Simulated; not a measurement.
C2H6FNO2W (SMILES C[N](C)[W](=[O])(=[O])[F])

Input

```
crystal:
  periodic: [false, false, false]
  atoms:
    - {symbol: C, position_ang: [-0.482850, -0.211031, 1.432189]}
    - {symbol: N, position_ang: [0.019501, -0.114285, 0.073685]}
    - {symbol: C, position_ang: [1.170813, -0.962391, -0.176284]}
    - {symbol: W, position_ang: [-0.658294, 1.142071, -1.210614]}
    - {symbol: O, position_ang: [0.647009, 1.605341, -2.210063]}
    - {symbol: O, position_ang: [-1.275019, 2.477454, -0.342464]}
    - {symbol: F, position_ang: [-2.011175, 0.345039, -2.230904]}
    - {symbol: H, position_ang: [-0.837932, -1.227641, 1.633562]}
    - {symbol: H, position_ang: [0.312288, 0.024906, 2.148709]}
    - {symbol: H, position_ang: [-1.307540, 0.482973, 1.592664]}
    - {symbol: H, position_ang: [1.974430, -0.730084, 0.531904]}
    - {symbol: H, position_ang: [0.898501, -2.016567, -0.055160]}
    - {symbol: H, position_ang: [1.550258, -0.815774, -1.187243]}
basis:
  gaussian: {orbitals: def2-TZVPP}
hamiltonian: {xc: pbe0, dispersion: d4}
output: {orbitals: {seedname: orbitals}}
```

Command:

```sh
dft run in.yaml --threads 2 --pin off --events-out ev --progress --plain --max-ram 32768MiB --backend cuda --devices 0, --max-vram 18GiB
```

Geometry: PBE0-D4/def2-TZVP; core potentials replace the inner electrons of W.

Level of theory: RKS PBE0-D4/def2-TZVPP.

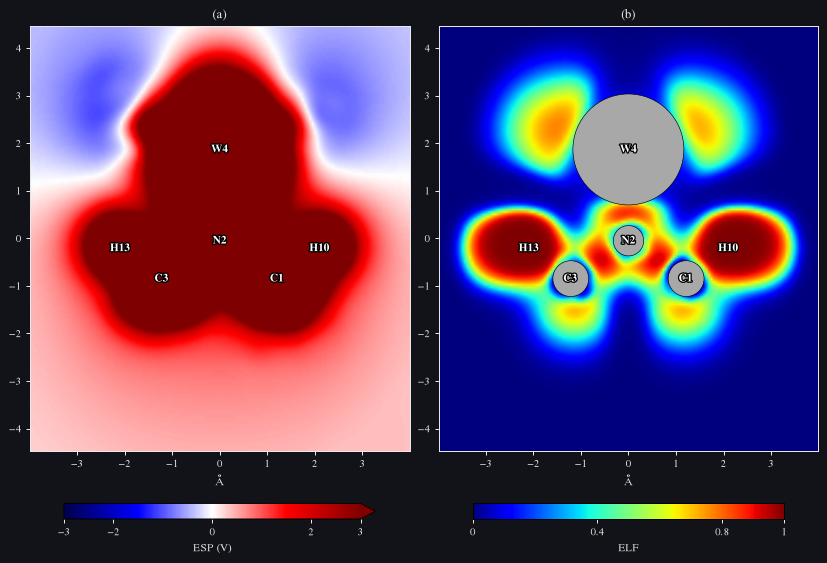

Figure 1. (a) electrostatic potential; (b) ELF on the plane of atoms N2, C3 and H13. Grey discs cover the atomic cores in the ELF map.

Question: Read the bonding off the picture.

Answer: The plane passes through C, N, W and H nuclei. C–N (1.45 Å): the ELF peaks at about 0.90 between the atoms: localised, covalent bonding. W–N (1.92 Å): the ELF peaks at about 0.85 in the valence shell of N, 0.6 Å from its nucleus, and is about 0.35 at the midpoint. C–H (1.09 Å): the ELF climbs to about 1 towards the hydrogen, as it does in any bond to H (an ordinary covalent bond to hydrogen). In this plane, outside the dense part of the molecule, the potential is most negative (−1.1 V) near O5, which lies off the plane.

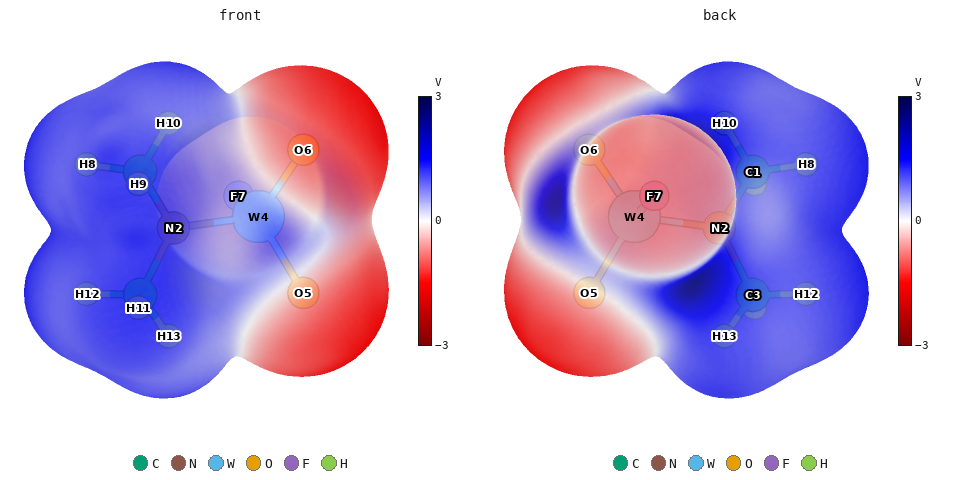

Figure 2. The molecular electrostatic potential painted on the density surface at 0.002 e/bohr³, seen from the front and from behind; the colour scale runs from red (negative) to blue (positive).

Question: Describe the electrostatic potential map.

Answer: The most negative region (about −1.5 V) lies over O5 and O6, the most positive (about +2.4 V) over W4.

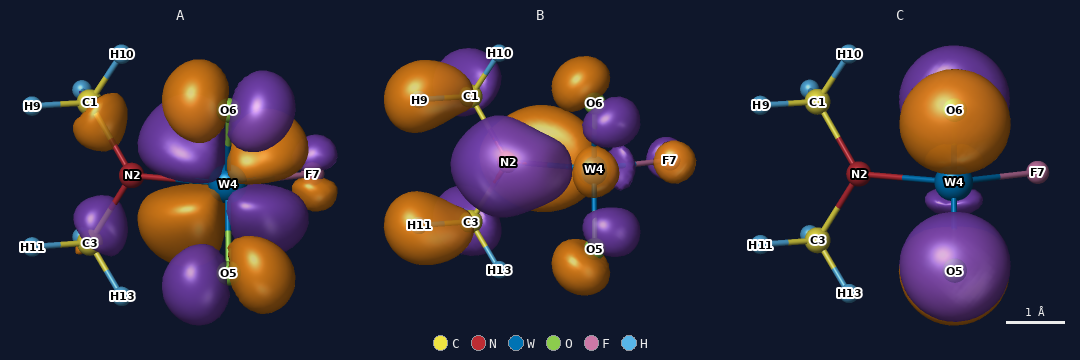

Figure 3. Three frontier orbitals at ±0.1 Å⁻³ᐟ² (orange and purple are the two phases), in no order.

Question: Order the three orbitals by energy and name them.

Answer: C is the HOMO−1 (−8.85 eV). It lies mainly on O6 (about 45 %) and O5 (about 45 %); largely a combination of lone pairs on O6 and O5. B is the HOMO (−7.90 eV). It lies mainly on N2 (about 45 %), W4 (about 10 %), C1 (about 5 %), C3 (about 5 %), O5 (about 5 %) and O6 (about 5 %). A is the LUMO (−1.41 eV). It lies mainly on W4 (about 55 %), O5 (about 15 %) and O6 (about 15 %).

Question: What is the HOMO–LUMO gap?

Answer: 6.49 eV between the orbital energies.

Run time: the PBE0-D4/def2-TZVPP single point behind this (13 atoms in its input) took 4.9 s on one NVIDIA H100 GPU, with 2 threads of AMD EPYC 7R13. The host and GPU were shared, so the time is rough. The program was a development build.
